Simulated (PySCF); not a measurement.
Run report: GeBH4O2 (charge −1), spin–spin coupling calculation

The run: spin–spin coupling calculation of GeBH4O2, charge −1. Method and program: B3LYP/pcseg-1 H:pcJ-1 B:pcJ-1 indirect spin-spin coupling, non-relativistic, gas phase (PySCF 2.14.0).

The geometry comes from this level: GFN2-xTB, coordinate held.

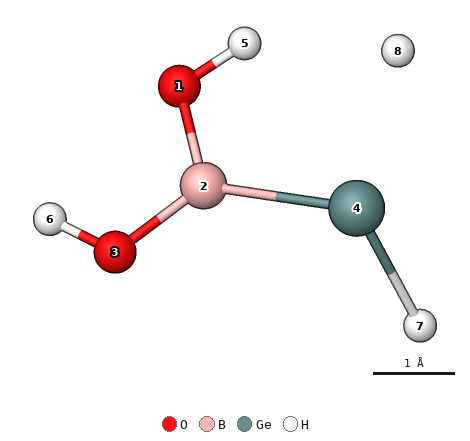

The structure as given in the input (ball-and-stick view, seen at an oblique angle; atoms are numbered from 1 in the order of the input). Sticks mark near contacts.

## Input
```
{"job": {"kind": "j", "xc": "B3LYP", "basis": {"default": "pcseg-1", "H": "pcJ-1", "B": "pcJ-1"}, "nuclei": ["H", "B"], "every": 1, "pop": false}, "charge": -1, "multiplicity": 1}
O     -0.425290     1.377944    -0.229809
B     -0.547270     0.013541    -0.040269
O     -1.848118    -0.439064    -0.016336
Ge     1.135252    -1.095068     0.653068
H      0.505149     1.601360    -0.128260
H     -2.473857     0.276695    -0.170418
H      1.431507    -2.373091    -0.772404
H      2.252648     0.658592     0.632950
```

The first line tells a small driver script what to run in PySCF; the rest is the geometry in Å.

Command:
```bash
OMP_NUM_THREADS=1 python <driver script> task.json out
```

## The program's output
```
coarse grid: 32848 points
cycle   1  E = -2254.4388021287  dE = -4.878e-01  |g| = 8.586e-01  |ddm| = 2.492e+00
cycle   2  E = -2254.2525590779  dE =  1.862e-01  |g| = 1.326e+00  |ddm| = 1.816e+00
cycle   3  E = -2254.5801307458  dE = -3.276e-01  |g| = 6.411e-02  |ddm| = 1.107e+00
cycle   4  E = -2254.5811095490  dE = -9.788e-04  |g| = 2.829e-02  |ddm| = 1.174e-01
cycle   5  E = -2254.5812799230  dE = -1.704e-04  |g| = 1.290e-02  |ddm| = 4.569e-02
cycle   6  E = -2254.5813177346  dE = -3.781e-05  |g| = 2.825e-03  |ddm| = 1.240e-02
cycle   7  E = -2254.5813193117  dE = -1.577e-06  |g| = 7.796e-04  |ddm| = 4.337e-03
final grid: 68152 points
cycle   8  E = -2254.5812978873  dE =  1.579e-07  |g| = 1.073e-03  |ddm| = 3.456e-03
cycle   9  E = -2254.5812975142  dE =  3.731e-07  |g| = 1.562e-03  |ddm| = 4.094e-03
cycle  10  E = -2254.5812983154  dE = -8.012e-07  |g| = 1.307e-04  |ddm| = 2.216e-03
cycle  11  E = -2254.5812983203  dE = -4.934e-09  |g| = 1.542e-05  |ddm| = 1.637e-04
cycle  12  E = -2254.5812983204  dE = -5.775e-11  |g| = 3.421e-06  |ddm| = 1.925e-05
```

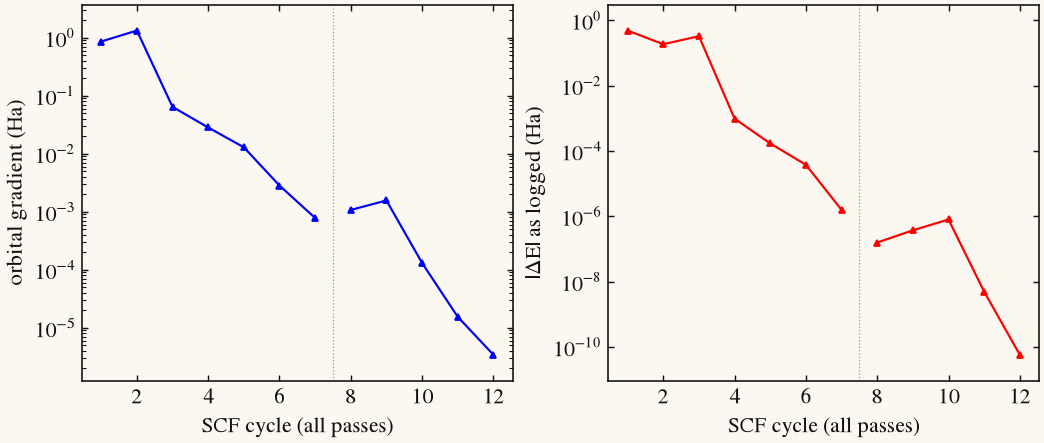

Convergence of the self-consistent field: orbital gradient and size of the energy change against the SCF cycle. The dotted line marks the change from a coarse to the final integration grid. The first 7 cycles use a coarse grid, the final grid takes over at cycle 8, and the field converges after 12 cycles in all.

```
converged SCF energy = -2254.5812983204

Indirect spin-spin couplings (Hz)
  i      j    bonds     total        FC       PSO       DSO        SD
  1 B    4 H    2     -5.489    -4.201    -0.919    -0.349    -0.020
  1 B    5 H    2     -8.499    -7.135    -0.557    -0.688    -0.120
  1 B    6 H    2     -0.903    -0.643    -0.226    -0.062     0.028
  1 B    7 H    2     -2.657    -2.629    -0.213     0.186    -0.001
  4 H    5 H    4     -1.358    -0.478     2.116    -2.995         -
  4 H    6 H    4     -1.009    -0.110     0.081    -0.980         -
  4 H    7 H    4      0.904    -1.039    -2.101     4.044         -
  5 H    6 H    4     -1.740    -1.133     0.896    -1.503         -
  5 H    7 H    4      3.401     3.889     0.792    -1.280         -
  6 H    7 H    2    -59.044   -57.389     0.276    -1.931         -
```

## Key numbers

| quantity | value |
| --- | --- |
| outcome | converged |
| total energy | −2254.581298 hartree |
| HOMO | −0.09 eV |
| LUMO | 3.78 eV |
| hardware | 1 CPU thread, shared host |
| wall time | 7.9 s |
| peak memory | 0.52 GiB |

## Remarks

Spin–orbit coupling is left out, which matters for the heavy atoms.

Hardware used: one thread of Arm Neoverse V1. The machine was shared with other jobs.
